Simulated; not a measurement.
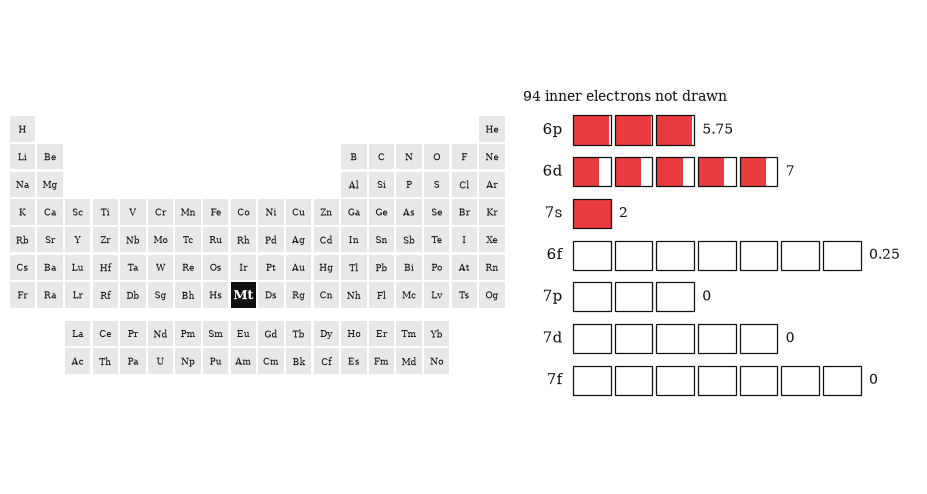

Fig. 1: Left, the place of meitnerium in the periodic table; right, the outer shells as the input fills them: a box for each of the 2l + 1 orbitals, shaded by the share of the shell that is filled, with the electron count at the right.

# Atomic calculation, with input and output: Mt

Mt, configuration [Hg] 5f14 6p5.75 6d7 7s2 6f0.25 7p0 7d0 7f0. Level asked for: Dirac Kohn-Sham, PBE, spin-unpolarised, spherical densities, finite nucleus (a radial solver).

### Input
```
Z 109
configuration [Hg] 5f14 6p5.75 6d7 7s2 6f0.25 7p0 7d0 7f0
relativity Dirac
functional pbe,pbe
spin unpolarised
j_filling energy
nucleus finite rms 6.0196 fm
c 137.035999084
```

Energies in input and log are in hartree, lengths in bohr (the nuclear radius in fm).

Hardware: 1 CPU thread, shared host.

### Output
```
1s1/2   1   2.0000       -6533.44535937
2s1/2   1   2.0000       -1309.69927124
2p1/2   1   2.0000       -1274.65077297
2p3/2   1   4.0000        -933.03093390
3s1/2   1   2.0000        -347.98800021
3p1/2   1   2.0000        -330.91711598
3p3/2   1   4.0000        -248.85672411
3d3/2   1   4.0000        -222.00186491
3d5/2   1   6.0000        -207.49365611
4s1/2   1   2.0000         -97.65345744
4p1/2   1   2.0000         -89.36986352
4p3/2   1   4.0000         -66.25891941
4d3/2   1   4.0000         -53.31214275
4d5/2   1   6.0000         -49.47038455
4f5/2   1   6.0000         -32.44926959
4f7/2   1   8.0000         -31.33249215
5s1/2   1   2.0000         -24.48207319
5p1/2   1   2.0000         -20.84360021
5p3/2   1   4.0000         -14.39085180
5d3/2   1   4.0000          -9.07940163
5d5/2   1   6.0000          -8.15166306
5f5/2   1   6.0000          -1.99322918
5f7/2   1   8.0000          -1.81256407
6s1/2   1   2.0000          -4.16076928
6p1/2   1   2.0000          -2.91552243
6p3/2   1   3.7500          -1.68472637
6d3/2   1   4.0000          -0.34043047
6d5/2   1   3.0000          -0.25732492
7s1/2   1   2.0000          -0.36070990
6f5/2   1   0.2500          -0.00638577
6f7/2   1   0.0000          -0.03443552
7p1/2   1   0.0000          -0.49487361
7p3/2   1   0.0000          -0.31198675
7d3/2   1   0.0000          -0.08867311
7d5/2   1   0.0000          -0.08379330
7f5/2   1   0.0000          -0.02186758
7f7/2   1   0.0000          -0.02185006
Etot -43949.96145334731
Ekin 60893.24465254353
Encl -120001.7792699573
Eh 15823.510628747677
Exc -664.9374646812032
err 0.000156169637466261
it 170
```

### What the run reported

| quantity | value |
| --- | --- |
| outcome | not converged |
| total energy | −43949.9615 hartree |
| kinetic energy | 60893.2447 hartree |
| electron–nucleus energy | −120001.7793 hartree |
| Hartree energy | 15823.5106 hartree |
| exchange–correlation energy | −664.937465 hartree |
| SCF iterations | 170 |
| wall time | 1.7 s |

### Diagnosis

The run did not meet its convergence test in 170 iterations, so its last values are not results.
